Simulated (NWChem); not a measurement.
**Run report: CaF, energy and gradient calculation**

CaF, multiplicity 2, computed with SVWN5/cc-pVDZ, UKS (NWChem 7.3.0).

The run did not end well. The geometry comes from this level: PBE0-D4/def2-TZVP.

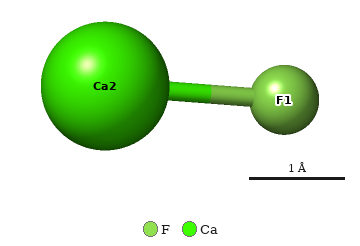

*The structure (ball-and-stick view, seen at a tilt; atoms are numbered from 1 in the order of the input). Sticks mark near contacts.*

Bond lengths as drawn: Ca–F 1.95 Å.

The input:
```
start caf
title "CaF"
memory total 2200 mb

geometry units angstrom noautosym nocenter noautoz
  F      0.000000     0.000000    -0.048360
  Ca     0.000000     0.000000     1.901310
end

basis spherical bse
  * library cc-pVDZ
end

dft
  xc slater vwn_5
  mult 2
  grid xfine
  convergence energy 1e-08
  maxiter 100
  mulliken
  print low
end

task dft gradient
```

Run as:
```bash
nwchem caf.nw > caf.out
```

What the program printed:
```
Northwest Computational Chemistry Package (NWChem) 7.3.0
             --------------------------------------------------------

           Job information
           ---------------

    nwchem branch   = 7.3.0
    use scalapack   = T
    input           = caf.nw
    prefix          = caf.
    data base       = ./caf.db
    status          = startup
    nproc           =        1

           Memory information
           ------------------

    heap     =     72089600 doubles =      550.0 Mbytes
    stack    =     72089597 doubles =      550.0 Mbytes
    global   =    144179200 doubles =     1100.0 Mbytes (distinct from heap & stack)
    total    =    288358397 doubles =     2200.0 Mbytes
    verify   = yes
    hardfail = no

           Directory information
           ---------------------

  0 permanent = .
  0 scratch   = .

                                NWChem Input Module
                                -------------------

                                        CaF
                                        ---

 Scaling coordinates for geometry "geometry" by  1.889725989
 (inverse scale =  0.529177249)

                             Geometry "geometry" -> ""
                             -------------------------

 Output coordinates in angstroms (scale by  1.889725989 to convert to a.u.)

  No.       Tag          Charge          X              Y              Z
 ---- ---------------- ---------- -------------- -------------- --------------
    1 F                    9.0000     0.00000000     0.00000000    -0.04836000
    2 Ca                  20.0000     0.00000000     0.00000000     1.90131000

      Atomic Mass
      -----------

      F                 18.998400
      Ca                39.962590

 Effective nuclear repulsion energy (a.u.)      48.8553985136

            Nuclear Dipole moment (a.u.)
            ----------------------------
        X                 Y               Z
 ---------------- ---------------- ----------------
     0.0000000000     0.0000000000    71.0366140477

            XYZ format geometry
            -------------------
     2
 geometry
 F                     0.00000000     0.00000000    -0.04836000
 Ca                    0.00000000     0.00000000     1.90131000

 ==============================================================================
                                internuclear distances
 ------------------------------------------------------------------------------
       center one      |      center two      | atomic units |  angstroms
 ------------------------------------------------------------------------------
    2 Ca               |   1 F                |     3.68434  |     1.94967
 ------------------------------------------------------------------------------
                         number of included internuclear distances:          1
 ==============================================================================

 Summary of "ao basis" -> "" (spherical)
 ------------------------------------------------------------------------------
       Tag                 Description            Shells   Functions and Types
 ---------------- ------------------------------  ------  ---------------------
 *                          cc-pVDZ                   on all atoms

                                 NWChem DFT Module
                                 -----------------

                                        CaF

                      Basis "ao basis" -> "ao basis" (spherical)
                      -----
  [basis functions not shown]

 Summary of "ao basis" -> "ao basis" (spherical)
 ------------------------------------------------------------------------------
       Tag                 Description            Shells   Functions and Types
 ---------------- ------------------------------  ------  ---------------------
 F                          cc-pVDZ                  6       14   3s2p1d
 Ca                         cc-pVDZ                 11       27   5s4p2d

  Caching 1-el integrals
   Time after variat. SCF:      2.3

     ---------------------------------------------
      Total Density - Mulliken Population Analysis
     ---------------------------------------------

    Atom       Charge   Shell Charges
 -----------   ------   -------------------------------------------------------
    1 F    9     9.84   2.00  0.93  1.03  3.64  2.23  0.00
    2 Ca  20    19.16   2.00  2.00  2.00  0.50  0.50  6.00  6.00  0.04  0.01  0.08  0.03

     --------------------------------------------
      Spin Density - Mulliken Population Analysis
     --------------------------------------------

    Atom       Charge   Shell Charges
 -----------   ------   -------------------------------------------------------
    1 F    9     0.01   0.00  0.00 -0.00  0.00 -0.00  0.00
    2 Ca  20     0.99  -0.00 -0.00 -0.00  0.46  0.51  0.00  0.00  0.01  0.00  0.01  0.00
   Time prior to 1st pass:      2.3

           Memory utilization after 1st SCF pass:
           Heap Space remaining (MW):       36.85            36847592
          Stack Space remaining (MW):       72.09            72089132

   convergence    iter        energy       DeltaE   RMS-Dens  Diis-err    time
 ---------------- ----- ----------------- --------- --------- ---------  ------
 d= 0,ls=0.0,diis     1   -774.8869297049 -8.24D+02  4.09D-02  2.62D-01     5.3
                                                     3.77D-02  2.54D-01
 d= 0,ls=0.5,diis     2   -767.4642233968  7.42D+00  1.06D-02  1.40D+01     8.2
                                                     8.92D-03  1.16D+01
 d= 0,ls=0.5,diis     3   -770.6684276644 -3.20D+00  4.61D-03  1.11D+01    11.1
                                                     3.92D-03  8.65D+00
 d= 0,ls=0.5,diis     4   -771.8115524422 -1.14D+00  8.00D-03  8.61D+00    14.1
                                                     7.12D-03  6.78D+00
 d= 0,ls=0.5,diis     5   -773.5511695552 -1.74D+00  6.47D-03  3.72D+00    17.4
                                                     6.82D-03  3.21D+00
 d= 0,ls=0.5,diis     6   -774.4784065088 -9.27D-01  2.95D-03  1.10D+00    20.6
                                                     4.13D-03  1.13D+00
 d= 0,ls=0.5,diis     7   -774.7498081432 -2.71D-01  2.05D-03  4.82D-01    23.9
                                                     3.30D-03  5.36D-01
 d= 0,ls=0.5,diis     8   -774.8836448670 -1.34D-01  1.88D-03  2.20D-01    26.8
                                                     3.03D-03  2.54D-01
 d= 0,ls=0.5,diis     9   -774.9666960050 -8.31D-02  1.34D-03  6.56D-02    29.8
                                                     2.29D-03  7.97D-02
  Resetting Diis
 d= 0,ls=0.5,diis    10   -774.9999092335 -3.32D-02  7.52D-04  1.83D-02    32.9
                                                     1.53D-03  2.40D-02
 d= 0,ls=0.5,diis    11   -775.0112449911 -1.13D-02  1.78D-03  7.56D-03    35.8
                                                     2.06D-03  1.01D-02
 d= 0,ls=0.5,diis    12   -775.0151646030 -3.92D-03  6.40D-04  1.21D-02    38.7
                                                     9.56D-04  1.26D-02
 d= 0,ls=0.5,diis    13   -775.0188346752 -3.67D-03  5.44D-04  3.29D-03    42.0
                                                     7.00D-04  3.47D-03
 d= 0,ls=0.5,diis    14   -775.0205249340 -1.69D-03  2.86D-04  3.16D-04    45.0
                                                     4.23D-04  4.85D-04
 d= 0,ls=0.5,diis    15   -775.0209846891 -4.60D-04  1.57D-04  2.92D-05    48.0
                                                     2.84D-04  1.44D-04
 d= 0,ls=0.5,diis    16   -775.0211786078 -1.94D-04  8.84D-05  7.55D-06    50.9
                                                     2.00D-04  7.15D-05
 d= 0,ls=0.5,diis    17   -775.0212771863 -9.86D-05  5.69D-05  3.91D-06    53.8
                                                     1.43D-04  3.82D-05
 d= 0,ls=0.5,diis    18   -775.0213294056 -5.22D-05  4.16D-05  2.95D-06    56.8
                                                     1.04D-04  2.07D-05
 d= 0,ls=0.5,diis    19   -775.0213576842 -2.83D-05  3.15D-05  2.07D-06    59.7
                                                     7.61D-05  1.12D-05
 d= 0,ls=0.5,diis    20   -775.0213732452 -1.56D-05  2.61D-05  1.19D-06    62.6
                                                     5.53D-05  5.84D-06
 d= 0,ls=0.5,diis    21   -775.0213817875 -8.54D-06  2.18D-05  7.58D-07    65.6
                                                     4.03D-05  3.07D-06
 d= 0,ls=0.5,diis    22   -775.0213865229 -4.74D-06  1.84D-05  5.72D-07    68.5
                                                     2.94D-05  1.69D-06
 d= 0,ls=0.5,diis    23   -775.0213892257 -2.70D-06  1.56D-05  4.18D-07    71.5
                                                     2.15D-05  9.21D-07
 d= 0,ls=0.5,diis    24   -775.0213907906 -1.56D-06  1.33D-05  3.25D-07    74.4
                                                     1.56D-05  5.16D-07
 d= 0,ls=0.5,diis    25   -775.0213917272 -9.37D-07  1.12D-05  2.42D-07    78.2
                                                     1.15D-05  2.89D-07
 d= 0,ls=0.5,diis    26   -775.0213922942 -5.67D-07  9.57D-06  1.84D-07    81.4
                                                     8.40D-06  1.68D-07
 d= 0,ls=0.5,diis    27   -775.0213926513 -3.57D-07  8.27D-06  1.41D-07    84.9
                                                     6.10D-06  1.02D-07
 d= 0,ls=0.5,diis    28   -775.0213928840 -2.33D-07  7.09D-06  1.05D-07    88.5
                                                     4.44D-06  6.24D-08
 d= 0,ls=0.5,diis    29   -775.0213930389 -1.55D-07  6.11D-06  7.90D-08    91.7
                                                     3.23D-06  4.04D-08
 d= 0,ls=0.5,diis    30   -775.0213931440 -1.05D-07  5.27D-06  5.98D-08    94.6
                                                     2.35D-06  2.78D-08
```

What the run reported:

- outcome: stopped at the time limit
- hardware: 1 thread of Intel Xeon @ 2.50GHz (Skylake/Cascade Lake), 12 GiB of memory available, shared host
- wall time: 95 s
- peak memory: 0.12 GiB

What went wrong:

The run was cut off by its time limit, so the output is incomplete.
